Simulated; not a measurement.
# Na2CS3: one candidate structure, part 2 of 4

Aim: relax Na2CS3 from this start, ScCo3B2 type (P6/mmm, No. 191), and see where it ends.

DFT PBE, scalar-relativistic, plane waves, PAW. Earlier steps stand in the parts before.

**3. Relaxing cell and atoms**

input.yaml reads:

```yaml
crystal:
  lattice:
    - [6.3162216116, 0.0, 0.0]
    - [-3.1581108058, 5.4700083715, 0.0]
    - [0.0, 0.0, 3.8460602861]
  atoms:
    - { symbol: Na, position: [0.3333333333, 0.6666666667, 0.0] }
    - { symbol: Na, position: [0.6666666667, 0.3333333333, 0.0] }
    - { symbol: C, position: [0.0, 0.0, 0.0], spin: 1.82 }
    - { symbol: S, position: [0.5, 0.0, 0.5], spin: -0.37 }
    - { symbol: S, position: [0.5, 0.5, 0.5], spin: -0.37 }
    - { symbol: S, position: [0.0, 0.5, 0.5], spin: -0.37 }
basis:
  ecutwfc: 420
kpoints:
  mp_grid: { grid: [6, 6, 10] }
hamiltonian:
  xc: pbe
scf:
  occupations: { method: gaussian, width: 0.1 }
output:
  forces: true
  stress: true
  eigenvalues: true
  populations: true
magnetization:
  spin_polarized: true
relax:
  adjacent_minimum: "off"
  f_tol: 0.01
  max_steps: 80
  cell: { stress_tol: 0.05 }
```

Launch:

```
$ dft run input.yaml --threads 1 --pin off --max-ram 2560MiB --backend cpu --events-out ev --progress --plain --runs-dir out
```

What it wrote:

```text
Warning: RAYON_NUM_THREADS=1 ignored (pool sized by the plan → 1); use --threads N
Engine: dft, aarch64-unknown-linux-gnu
Pseudopotentials: kind: paw
Pseudopotential: Na, paw, valence charge 9, recommended cutoff 420 eV (normal), Na.paw
Pseudopotential: C, paw, valence charge 4, recommended cutoff 420 eV (normal), C.paw
Pseudopotential: S, paw, valence charge 6, recommended cutoff 420 eV (normal), S.paw
Functional definition: PBE
  parameter kappa = 0.804
  parameter beta = 0.06672455060314922
  exchange = pbe_x(kappa = kappa, mu = beta*pi^2/3)
  correlation = pbe_c(beta = beta)
Crystal: 6 atoms, lattice volume = 132.881 Å³
Basis set: ecut = 420 eV, 2617 PW (Γ), exchange–correlation on 90×90×54 points (8 copies of the dense FFT grid, shifted against one another)
Bands: 28, of which v1, the nominal top of the filled ones, is band 20 counted from 1 (19 counted from 0)
Symmetry: 24 space group operations
Space group: P6/mmm (ITA 191), of the structure as read, at distance tolerance 5.1e-5 Å
Magnetic group: BNS 191.233 (UNI 1463), of the structure as read, at distance tolerance 5.1e-5 Å
k-points: 42 of 360
Non-local potential: Na, projectors of the file, l = 0: 3, l = 1: 2, l = 2: 1
Non-local potential: C, projectors of the file, l = 0: 2, l = 1: 2, l = 2: 1
Non-local potential: S, projectors of the file, l = 0: 2, l = 1: 2, l = 2: 2
PAW form: soft (Blöchl's): semilocal exchange-correlation on the pseudo side does not see the compensation charge
PAW one-centre angular grid: Na, 110 points (default); XC on 64 Gauss nodes
PAW one-centre angular grid: C, 110 points (default); XC on 64 Gauss nodes
PAW one-centre angular grid: S, 110 points (default); XC on 64 Gauss nodes
Starting moments: Σ|m| = 2.93 μB on 4 of 6 sites
Initial wavefunctions: pseudopotential atomic-orbital guess
Functional: x = pbe(κ = 0.804, μ = 0.2195149727645171), c = pbe(β = 0.06672455060314922)
SCF iter   1: F=—  HF=-5926.593212 eV  |F-HF|=—  |Δ(HF+E_count)|=         —  Δρ=6.68e-2 (↑6.68e-2 ↓2.49e-2)  dr2=2.53e1  dr2_m=9.78e-1  M=-0.713 μB ∫|m|=0.997 μB  β_m=0.30  ethr=3.10e-3  ⟨swp⟩=6.9  Hψ=11446  notcnv=0
preconditioner: auto → Kerker (q_TF=auto, 2.234 Å⁻¹)  [metal: Δε(μ)=0.025 eV  Ē_g=9.136 eV  σ=0.100 eV  W_gap=0.14  n_scr=26 (ndim 8)  ℏωp=15.8 eV  f_vac=0.000  D(μ)=4.01/eV (n_scr^D=32)]
spin=Collinear: Kerker preconditioning applied to the charge; magnetization (m = ρ↑ − ρ↓) channel mixes plain (no charge-response kernel on spin).
SCF iter   2: F=—  HF=-5923.794039 eV  |F-HF|=—  |Δ(HF+E_count)|=    2.80e0  Δρ=2.15e-2 (↑2.15e-2 ↓1.99e-2)  dr2=3.31e0  dr2_m=6.28e-2  M=1.000 μB ∫|m|=1.814 μB  β_m=0.30  ethr=3.10e-3  ⟨swp⟩=3.0  Hψ=4713  notcnv=0  defer=212
SCF iter   3: F=—  HF=-5923.205384 eV  |F-HF|=—  |Δ(HF+E_count)|=   5.89e-1  Δρ=1.70e-2 (↑1.70e-2 ↓1.34e-2)  dr2=1.61e0  dr2_m=6.47e-2  M=1.069 μB ∫|m|=2.116 μB  β_m=0.30  ethr=3.10e-3  ⟨swp⟩=1.9  Hψ=3199  notcnv=0  defer=198
SCF iter   4: F=—  HF=-5922.591771 eV  |F-HF|=—  |Δ(HF+E_count)|=   6.14e-1  Δρ=8.51e-3 (↑7.93e-3 ↓8.51e-3)  dr2=7.48e-1  dr2_m=1.14e-2  M=1.020 μB ∫|m|=1.867 μB  β_m=0.30  ethr=3.10e-3  ⟨swp⟩=2.5  Hψ=4644  notcnv=0  defer=214
SCF iter   5: F=—  HF=-5922.651224 eV  |F-HF|=—  |Δ(HF+E_count)|=   5.95e-2  Δρ=3.02e-2 (↑3.02e-2 ↓6.44e-3)  dr2=2.82e0  dr2_m=2.89e-1  M=1.490 μB ∫|m|=2.842 μB  β_m=1.00  ethr=1.87e-3  ⟨swp⟩=2.3  Hψ=3247  notcnv=0  defer=205
SCF iter   6: F=—  HF=-5922.565927 eV  |F-HF|=—  |Δ(HF+E_count)|=   8.53e-2  Δρ=1.38e-2 (↑1.38e-2 ↓3.46e-3)  dr2=6.59e-1  dr2_m=7.15e-2  M=1.056 μB ∫|m|=2.015 μB  β_m=0.30  ethr=1.87e-3  ⟨swp⟩=2.3  Hψ=3882  notcnv=0  defer=207
SCF iter   7: F=—  HF=-5922.512078 eV  |F-HF|=—  |Δ(HF+E_count)|=   5.38e-2  Δρ=2.60e-3 (↑2.60e-3 ↓2.25e-3)  dr2=1.53e-2  dr2_m=3.43e-3  M=1.122 μB ∫|m|=2.360 μB  β_m=0.30  ethr=1.65e-3  ⟨swp⟩=1.7  Hψ=3117  notcnv=0  defer=203
SCF iter   8: F=—  HF=-5922.526563 eV  |F-HF|=—  |Δ(HF+E_count)|=   1.45e-2  Δρ=4.51e-3 (↑4.51e-3 ↓1.13e-3)  dr2=8.47e-2  dr2_m=4.85e-3  M=1.163 μB ∫|m|=2.536 μB  β_m=1.00  ethr=3.83e-5  ⟨swp⟩=2.9  Hψ=4110  notcnv=0  defer=203
SCF iter   9: F=—  HF=-5922.526795 eV  |F-HF|=—  |Δ(HF+E_count)|=   2.32e-4  Δρ=2.82e-3 (↑2.82e-3 ↓7.98e-4)  dr2=1.63e-2  dr2_m=3.38e-3  M=1.113 μB ∫|m|=2.365 μB  β_m=0.30  ethr=3.83e-5  ⟨swp⟩=2.0  Hψ=3512  notcnv=0  defer=203
SCF iter  10: F=—  HF=-5922.527959 eV  |F-HF|=—  |Δ(HF+E_count)|=   1.16e-3  Δρ=2.48e-3 (↑2.48e-3 ↓4.07e-4)  dr2=1.85e-2  dr2_m=2.25e-3  M=1.114 μB ∫|m|=2.347 μB  β_m=0.30  ethr=3.83e-5  ⟨swp⟩=1.0  Hψ=2222  notcnv=0  defer=203
SCF iter  11: F=—  HF=-5922.527675 eV  |F-HF|=—  |Δ(HF+E_count)|=   2.85e-4  Δρ=7.90e-4 (↑7.90e-4 ↓4.54e-4)  dr2=2.80e-3  dr2_m=2.24e-4  M=1.127 μB ∫|m|=2.440 μB  β_m=1.00  ethr=3.83e-5  ⟨swp⟩=1.5  Hψ=2192  notcnv=0  defer=203
SCF iter  12: F=—  HF=-5922.527977 eV  |F-HF|=—  |Δ(HF+E_count)|=   3.02e-4  Δρ=2.94e-4 (↑2.56e-4 ↓2.94e-4)  dr2=3.14e-4  dr2_m=3.98e-5  M=1.124 μB ∫|m|=2.429 μB  β_m=0.30  ethr=6.99e-6  ⟨swp⟩=1.5  Hψ=2302  notcnv=0  defer=203
SCF iter  13: F=—  HF=-5922.528128 eV  |F-HF|=—  |Δ(HF+E_count)|=   1.51e-4  Δρ=4.26e-4 (↑4.26e-4 ↓2.35e-4)  dr2=3.68e-4  dr2_m=8.73e-5  M=1.122 μB ∫|m|=2.411 μB  β_m=0.30  ethr=7.85e-7  ⟨swp⟩=2.0  Hψ=2584  notcnv=0  defer=203
SCF iter  14: F=—  HF=-5922.528220 eV  |F-HF|=—  |Δ(HF+E_count)|=   9.21e-5  Δρ=2.79e-4 (↑2.79e-4 ↓1.12e-4)  dr2=1.21e-4  dr2_m=4.30e-5  M=1.123 μB ∫|m|=2.413 μB  β_m=0.30  ethr=7.85e-7  ⟨swp⟩=2.0  Hψ=2441  notcnv=0  defer=203
SCF iter  15: F=—  HF=-5922.528249 eV  |F-HF|=—  |Δ(HF+E_count)|=   2.85e-5  Δρ=1.44e-4 (↑1.44e-4 ↓9.47e-5)  dr2=4.66e-6  dr2_m=1.58e-5  M=1.124 μB ∫|m|=2.417 μB  β_m=1.00  ethr=3.01e-7  ⟨swp⟩=1.5  Hψ=2183  notcnv=0  defer=203
SCF iter  16: F=—  HF=-5922.528290 eV  |F-HF|=—  |Δ(HF+E_count)|=   4.13e-5  Δρ=1.08e-4 (↑1.08e-4 ↓3.33e-5)  dr2=1.12e-5  dr2_m=5.08e-6  M=1.124 μB ∫|m|=2.416 μB  β_m=0.30  ethr=1.16e-8  ⟨swp⟩=2.0  Hψ=3196  notcnv=0  defer=203
Mixer restart at iter 16: flushing history
spin-set hold released at iteration 16 (site moments' squared step at or under half its running peak, from the soft ceiling on): the magnetisation degrees of freedom join the quasi-Newton model from the next iteration; the mixer history was flushed
SCF iter  17: F=—  HF=-5922.528298 eV  |F-HF|=—  |Δ(HF+E_count)|=   8.10e-6  Δρ=9.33e-5 (↑9.33e-5 ↓2.81e-5)  dr2=5.11e-6  dr2_m=3.65e-6  M=1.125 μB ∫|m|=2.418 μB  β_m=0.57  ethr=1.16e-8  ⟨swp⟩=2.0  Hψ=2268  notcnv=0  defer=203
SCF iter  18: F=—  HF=-5922.528306 eV  |F-HF|=—  |Δ(HF+E_count)|=   8.56e-6  Δρ=7.33e-5 (↑7.33e-5 ↓1.87e-5)  dr2=3.47e-6  dr2_m=2.11e-6  M=1.125 μB ∫|m|=2.417 μB  β_m=0.68  ethr=1.16e-8  ⟨swp⟩=2.1  Hψ=2516  notcnv=0  defer=203
SCF iter  19: F=—  HF=-5922.528312 eV  |F-HF|=—  |Δ(HF+E_count)|=   5.27e-6  Δρ=2.71e-5 (↑2.71e-5 ↓6.15e-6)  dr2=9.06e-7  dr2_m=2.39e-7  M=1.125 μB ∫|m|=2.418 μB  β_m=0.89  ethr=8.67e-9  ⟨swp⟩=2.0  Hψ=3160  notcnv=0  defer=203
SCF iter  20: F=—  HF=-5922.528312 eV  |F-HF|=—  |Δ(HF+E_count)|=   1.65e-7  Δρ=4.38e-6 (↑4.38e-6 ↓2.36e-6)  dr2=5.33e-8  dr2_m=6.16e-9  M=1.125 μB ∫|m|=2.418 μB  β_m=0.95  ethr=2.50e-10  ⟨swp⟩=9.5  Hψ=11440  notcnv=0
iter 21 did not close the SCF: its close was put off until two iterations running show no level that it waits for move by more than its bar (scf_convergence_deferred on its scf_iter line)
SCF iter  21: F=-5922.528312 eV  HF=-5922.528312 eV  |F-HF|=4.17e-9  |Δ(HF+E_count)|=   6.17e-8  Δρ=1.81e-6 (↑1.81e-6 ↓9.83e-7)  dr2=9.27e-9  dr2_m=1.11e-9  M=1.125 μB ∫|m|=2.418 μB  β_m=0.97  ethr=1.33e-10  ⟨swp⟩=3.5  Hψ=6165  notcnv=0
SCF iter  22: F=-5922.528312 eV  HF=-5922.528312 eV  |F-HF|=1.28e-9  |Δ(HF+E_count)|=   9.68e-9  Δρ=8.56e-7 (↑8.56e-7 ↓4.90e-7)  dr2=2.45e-9  dr2_m=2.69e-10  M=1.125 μB ∫|m|=2.418 μB  ethr=2.32e-11  ⟨swp⟩=2.1  Hψ=6969  notcnv=0
SCF 1 converged in 22 iterations: F = -5922.528312 eV  dr2 = 2.45e-9
relax step   1: F+E_penalty+E_count = -5922.52831199 eV  Δ(F+E_penalty+E_count) = +0.000e0 eV  max|allowed force component| = 3.469e-18 eV/Å  Δτ_max = 0.0000 Å  P = +0.565 GPa  Ω = 132.881 Å³  (22 SCF iters, dr2 threshold 1.00e-7 eV, accepted)
[... from here on, the SCF cycles and remarks between the steps are left out ...]
relax step   2: F+E_penalty+E_count = -5923.10785762 eV  Δ(F+E_penalty+E_count) = -5.795e-1 eV  max|allowed force component| = 1.234e-17 eV/Å  Δτ_max = 0.0000 Å  P = -0.465 GPa  Ω = 131.642 Å³  energy of the carried Pulay correction = +4.785e-4 eV  (9 SCF iters, dr2 threshold 6.00e-7 eV, accepted)
relax step   3: F+E_penalty+E_count = -5923.69004795 eV  Δ(F+E_penalty+E_count) = -5.822e-1 eV  max|allowed force component| = 2.698e-18 eV/Å  Δτ_max = 0.0000 Å  P = -0.703 GPa  Ω = 126.799 Å³  energy of the carried Pulay correction = +1.739e-3 eV  (9 SCF iters, dr2 threshold 6.00e-7 eV, accepted)
relax step   4: F+E_penalty+E_count = -5924.19457073 eV  Δ(F+E_penalty+E_count) = -5.045e-1 eV  max|allowed force component| = 9.252e-18 eV/Å  Δτ_max = 0.0000 Å  P = -0.187 GPa  Ω = 120.077 Å³  energy of the carried Pulay correction = +3.464e-3 eV  (10 SCF iters, dr2 threshold 6.00e-7 eV, accepted)
relax step   5: F+E_penalty+E_count = -5924.52221771 eV  Δ(F+E_penalty+E_count) = -3.276e-1 eV  max|allowed force component| = 3.469e-18 eV/Å  Δτ_max = 0.0000 Å  P = +0.487 GPa  Ω = 114.603 Å³  energy of the carried Pulay correction = +4.968e-3 eV  (11 SCF iters, dr2 threshold 6.00e-7 eV, accepted)
relax step   6: F+E_penalty+E_count = -5924.68403596 eV  Δ(F+E_penalty+E_count) = -1.618e-1 eV  max|allowed force component| = 5.782e-19 eV/Å  Δτ_max = 0.0000 Å  P = +0.528 GPa  Ω = 112.023 Å³  energy of the carried Pulay correction = +5.809e-3 eV  (12 SCF iters, dr2 threshold 6.00e-7 eV, accepted)
relax step   7: F+E_penalty+E_count = -5924.73539185 eV  Δ(F+E_penalty+E_count) = -5.136e-2 eV  max|allowed force component| = 2.313e-18 eV/Å  Δτ_max = 0.0000 Å  P = +0.285 GPa  Ω = 110.601 Å³  energy of the carried Pulay correction = +6.379e-3 eV  (13 SCF iters, dr2 threshold 6.00e-7 eV, accepted)
relax step   8: F+E_penalty+E_count = -5924.73558939 eV  Δ(F+E_penalty+E_count) = -1.975e-4 eV  max|allowed force component| = 4.626e-18 eV/Å  Δτ_max = 0.0000 Å  P = -0.148 GPa  Ω = 111.661 Å³  energy of the carried Pulay correction = +6.132e-3 eV  (7 SCF iters, dr2 threshold 2.45e-7 eV, accepted)
relax step   9: F+E_penalty+E_count = -5924.73583388 eV  Δ(F+E_penalty+E_count) = -2.445e-4 eV  max|allowed force component| = 8.384e-18 eV/Å  Δτ_max = 0.0000 Å  P = -0.004 GPa  Ω = 111.311 Å³  energy of the carried Pulay correction = +6.212e-3 eV  (7 SCF iters, dr2 threshold 8.28e-8 eV, accepted)
relax step  10: F+E_penalty+E_count = -5924.83761671 eV  Δ(F+E_penalty+E_count) = -1.018e-1 eV  max|allowed force component| = 8.674e-18 eV/Å  Δτ_max = 0.0000 Å  P = +0.914 GPa  Ω = 111.311 Å³  stress off target by 2.79e0 GPa  SCF on the basis re-selected at this cell (its energy is not comparable with the rows above)  (13 SCF iters)
relax step  11: F+E_penalty+E_count = -5924.88178762 eV  Δ(F+E_penalty+E_count) = -4.417e-2 eV  max|allowed force component| = 9.059e-18 eV/Å  Δτ_max = 0.0000 Å  P = +0.586 GPa  Ω = 112.049 Å³  energy of the carried Pulay correction = -1.552e-4 eV  (11 SCF iters, dr2 threshold 6.00e-7 eV, accepted)
relax step  12: F+E_penalty+E_count = -5924.89405091 eV  Δ(F+E_penalty+E_count) = -1.226e-2 eV  max|allowed force component| = 2.313e-18 eV/Å  Δτ_max = 0.0000 Å  P = +0.161 GPa  Ω = 113.440 Å³  energy of the carried Pulay correction = -4.878e-4 eV  (8 SCF iters, dr2 threshold 6.00e-7 eV, accepted)
relax step  13: F+E_penalty+E_count = -5924.89422020 eV  Δ(F+E_penalty+E_count) = -1.693e-4 eV  max|allowed force component| = 2.698e-18 eV/Å  Δτ_max = 0.0000 Å  P = -0.015 GPa  Ω = 113.955 Å³  energy of the carried Pulay correction = -6.179e-4 eV  (8 SCF iters, dr2 threshold 1.22e-7 eV, accepted)
relax step  14: F+E_penalty+E_count = -5924.89602257 eV  Δ(F+E_penalty+E_count) = -1.802e-3 eV  max|allowed force component| = 9.252e-18 eV/Å  Δτ_max = 0.0000 Å  P = +0.007 GPa  Ω = 113.955 Å³  stress off target by 7.52e-2 GPa  SCF on the basis re-selected at this cell (its energy is not comparable with the rows above)  (8 SCF iters)
relax step  15: F+E_penalty+E_count = -5924.89607628 eV  Δ(F+E_penalty+E_count) = -5.371e-5 eV  max|allowed force component| = 1.041e-17 eV/Å  Δτ_max = 0.0000 Å  P = +0.004 GPa  Ω = 114.002 Å³  energy of the carried Pulay correction = -1.157e-5 eV  (6 SCF iters, dr2 threshold 1.41e-8 eV, accepted)
relax step  16: F+E_penalty+E_count = -5924.89608691 eV  Δ(F+E_penalty+E_count) = -1.064e-5 eV  max|allowed force component| = 1.022e-17 eV/Å  Δτ_max = 0.0000 Å  P = +0.004 GPa  Ω = 114.002 Å³  stress off target by 1.27e-2 GPa  SCF on the basis re-selected at this cell (its energy is not comparable with the rows above)  (6 SCF iters)
basis re-selected at this cell: Δ(F+E_penalty+E_count) = -1.064e-5 eV, ΔP = +0.000 GPa vs the last step (what re-selecting the basis moved, of the pressure what is left beyond the Pulay correction that the steps carried, after the strain that the cell walked since its last selection, with what the two solves' SCF thresholds leave and, on support functions, any second-order correction that the steps lacked; it is no measure of the basis error at this ecutwfc). This SCF's stress stands 1.27e-2 GPa from its target on what of the cell is left free (relax.cell.stress_tol is 5.00e-2 GPa) and its largest allowed force component is 1.02e-17 eV/Å (relax.f_tol is 1.00e-2 eV/Å): within both
SCF converged after 6 iterations
Magnetization: 2.9357 μB (21.4678 up, 18.5322 down)
Absolute magnetization: 2.9357 μB (∫|ρ↑−ρ↓|, with the PAW one-centre terms)
Spin contamination: 0.0326 ħ² per cell (⟨S²⟩ above its minimum at these occupations)
Per-site moments (μB) at R_I (Å): [(0.05276213914057904, 1.188001896632197), (0.052762139140579034, 1.1880018966321968), (2.0547117970093693, 1.1880018966321968), (0.0522408907483904, 1.0288398222275779), (0.05224089074839066, 1.0288398222275779), (0.05224089074839051, 1.0288398222275779)]
Free energy (F): -5924.896087 eV
Harris-Foulkes:  -5924.896087 eV  (|F-HF|=2.73e-12)
Internal energy: -5924.883428 eV  (E = F + TS)
E sigma→0 (E₀):  -5924.889757 eV
Entropy (-TS):   -0.012659 eV (-2.110 meV/atom)
Fermi energy:    5.137489 eV
--- Per-component energies (eV) ---
  E_band       = -438.521573
  E_kinetic    = 637.053225
  E_local      = -3080.155018  (includes V_loc(G=0)·N_el)
  E_nonlocal   = 346.123346
  E_hartree    = 1087.425487
  E_xc         = -413.547695
  E_vxc        = -416.886077  (∫ρ·V_xc dr)
  E_paw        = -2424.698861  (= ΣΔE_a)
  E_vpaw       = -99.508003  (= ΣTr[D̂ρ^β])
  E_aug_tail   = -0.000037  (compensation charges beyond the density's cutoff)
  E_ewald      = -2077.083875
  E_smearing   = -0.012659  (= −TS)
  E_closure    = 0.000000  (closes the sum)
  Σ components = -5924.896087   (vs F -5924.896087, Δ=0.00e0)
--- Forces (eV/Å), atoms counted from 1 ---
  atom   1  Na    -0.00000000     0.00000000     0.00000000
  atom   2  Na    -0.00000000    -0.00000000    -0.00000000
  atom   3  C      0.00000000     0.00000000     0.00000000
  atom   4  S     -0.00000000    -0.00000000     0.00000000
  atom   5  S     -0.00000000     0.00000000     0.00000000
  atom   6  S      0.00000000    -0.00000000     0.00000000
  max |Σ_I F_I| component: 5.78e-18 eV/Å
--- Stress (GPa, compression-positive) ---
       -0.000069      -0.000000       0.000000
       -0.000000      -0.000069      -0.000000
        0.000000      -0.000000       0.012674
  P = ⅓ Tr σ = 0.0042 GPa (0.042 kbar)
--- Band table (eV; the first three rows and the last of 84) ---
  k-point 0 ↑: bands = ["-47.1903", "-47.1637", "-19.1840", "-19.1840", "-19.0840", "-19.0510", "-19.0510", "-19.0426", "-10.8508", "-6.0557", "-6.0557", "-4.0698", "-3.1905", "-0.0230", "0.0293", "0.0293", "3.8340", "3.8340", "4.2532", "4.2532", "5.1357", "7.1035", "7.8401", "9.1085", "9.1085", "9.1743", "9.8846", "11.2548"]
[... 3 lines left out ...]
--- Relaxed structure (13 steps of the walk, 13 accepted, 3 SCFs on fresh bases) ---
  F+E_penalty+E_count = -5924.89608691 eV   max|allowed force component| = 1.022e-17 eV/Å   (the final SCF, on the basis selected at the relaxed cell)
  cell:  # Å, volume = 114.0016 Å³
    - [4.988314289588256, -2.3184645205150052e-32, 7.151524328945091e-34]
    - [-2.494157144794128, 4.320006896844355, 7.323638020903016e-32]
    - [-3.435367382012708e-33, 5.164845027939703e-32, 5.290207480477189]
  atoms:
    - { symbol: Na, position: [0.33333333333333337, 0.6666666666666669, -6.733228250002675e-35] }
    - { symbol: Na, position: [0.666666666666667, 0.33333333333333337, 6.77669647627755e-35] }
    - { symbol: C, position: [4.3952810216905934e-36, 5.632813222395765e-35, -4.3468226275033327e-38] }
    - { symbol: S, position: [0.5, 3.271799541277621e-34, 0.5] }
    - { symbol: S, position: [0.5, 0.5, 0.5] }
    - { symbol: S, position: [-2.644568661711364e-33, 0.5, 0.5] }
--- Löwdin populations: 6 sites ---
  site symbol       q [e]    m [muB]
     0     Na      8.3134     0.0395
     1     Na      8.3134     0.0395
     2      C      4.6479     2.6552
     3      S      6.1611     0.0545
     4      S      6.1611     0.0545
     5      S      6.1611     0.0545
  spilling = 0.006048 (of n_electrons = 40.000000)
```

Run time: 5.4 min. Hardware: 1 thread of Arm Neoverse V1, shared host; peak memory 0.55 GiB.

Step by step:

| step | E - E(step 1) (eV/cell) | largest force component (eV/Å) | pressure (GPa) | volume (Å³) |
| --- | --- | --- | --- | --- |
| 1 | 0.0000 | 0.0000 | 0.56 | 132.88 |
| 2 | -0.5795 | 0.0000 | -0.47 | 131.64 |
| 3 | -1.1617 | 0.0000 | -0.70 | 126.80 |
| 4 | -1.6663 | 0.0000 | -0.19 | 120.08 |
| 5 | -1.9939 | 0.0000 | 0.49 | 114.60 |
| 6 | -2.1557 | 0.0000 | 0.53 | 112.02 |
| 7 | -2.2071 | 0.0000 | 0.29 | 110.60 |
| 8 | -2.2073 | 0.0000 | -0.15 | 111.66 |
| 9 | -2.2075 | 0.0000 | 0.00 | 111.31 |
| 10 | -2.3093 | 0.0000 | 0.91 | 111.31 |
| 11 | -2.3535 | 0.0000 | 0.59 | 112.05 |
| 12 | -2.3657 | 0.0000 | 0.16 | 113.44 |
| 13 | -2.3659 | 0.0000 | -0.02 | 113.96 |
| 14 | -2.3677 | 0.0000 | 0.01 | 113.96 |
| 15 | -2.3678 | 0.0000 | 0.00 | 114.00 |
| 16 | -2.3678 | 0.0000 | 0.00 | 114.00 |

Step 1 is the start. Steps 10, 14, 16 each repeat the geometry before them on a plane-wave basis chosen anew, so the energy can jump there without any move.

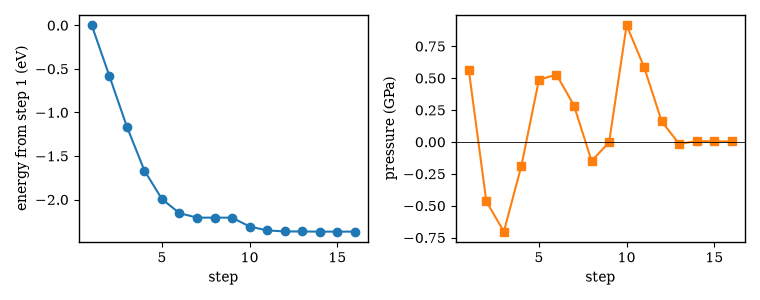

Energy and pressure along the relaxation.

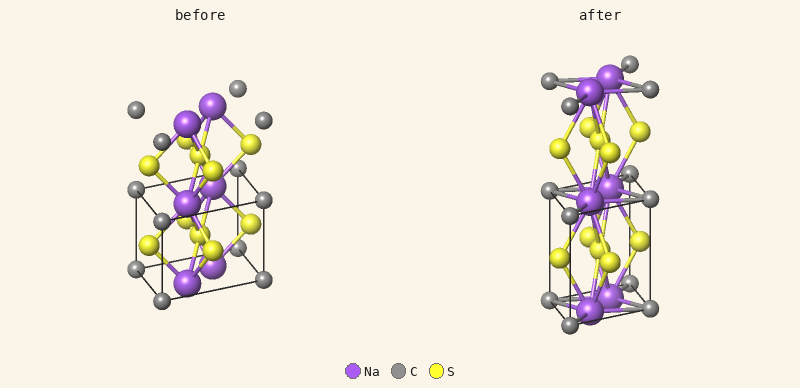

The structure before (left) and after (right) the relaxation, drawn at the same scale.

|  | before | after | change |
| --- | --- | --- | --- |
| a (Å) | 6.316 | 4.988 | -21.0 % |
| b (Å) | 6.316 | 4.988 | -21.0 % |
| c (Å) | 3.846 | 5.290 | +37.5 % |
| volume (Å³/atom) | 22.15 | 19.00 | -14.2 % |
| shortest distance (Å) | 2.650 | 2.494 | -5.9 % |
| space group (0.01 Å) | P6/mmm | P6/mmm | same |

The run keeps the 24 symmetry operations of the start, so it could not have lowered the symmetry.

By site:

```csv
atom,moment in the atom's sphere (μB),Löwdin electrons
Na1,0.05,8.31
Na2,0.05,8.31
C3,2.05,4.65
S4,0.05,6.16
S5,0.05,6.16
S6,0.05,6.16
```

The Löwdin counts miss 0.24 of the 40 electrons, which the atomic orbitals do not span, so they are no charges.

**4. The same system, input altered**

Edit input.yaml of step 3 so:

```diff
@@ -2,5 +2,5 @@
   lattice:
-    - [6.3162216116, 0.0, 0.0]
-    - [-3.1581108058, 5.4700083715, 0.0]
-    - [0.0, 0.0, 3.8460602861]
+    - [4.9883142896, 0.0, 0.0]
+    - [-2.4941571448, 4.3200068968, 0.0]
+    - [0.0, 0.0, 5.2902074805]
   atoms:
@@ -20,13 +20,9 @@
   occupations: { method: gaussian, width: 0.1 }
+  max_iter: 80
 output:
   forces: true
+  eigenvalues: true
   stress: true
-  eigenvalues: true
-  populations: true
 magnetization:
   spin_polarized: true
-relax:
-  adjacent_minimum: "off"
-  f_tol: 0.01
-  max_steps: 80
-  cell: { stress_tol: 0.05 }
+  initial_magnetization: 40
```

Launch:

```
$ dft run input.yaml --threads 1 --pin off --max-ram 2560MiB --backend cpu --events-out ev --progress --plain --runs-dir out
```

What it wrote, shortened:

```text
Warning: RAYON_NUM_THREADS=1 ignored (pool sized by the plan → 1); use --threads N
[...]
[... 5 set-up lines as earlier in the session ...]
[...]
Crystal: 6 atoms, lattice volume = 114.002 Å³
[...]
  atom   3  C      0.00000000     0.00000000     0.00000000
  atom   4  S     -0.00000000     0.00000000     0.00000000
  atom   5  S      0.00000000    -0.00000000     0.00000000
  atom   6  S      0.00000000     0.00000000     0.00000000
[...]
--- Stress (GPa, compression-positive) ---
       -0.000577      -0.000000       0.000000
       -0.000000      -0.000577       0.000000
        0.000000       0.000000       0.012768
  P = ⅓ Tr σ = 0.0039 GPa (0.039 kbar)
--- Band table (eV; the first three rows and the last of 84) ---
[...]
```

Run time: 37 s. Hardware: 1 thread of Arm Neoverse V1, shared host; peak memory 0.56 GiB.

(Part 2 of 4 ends here.)
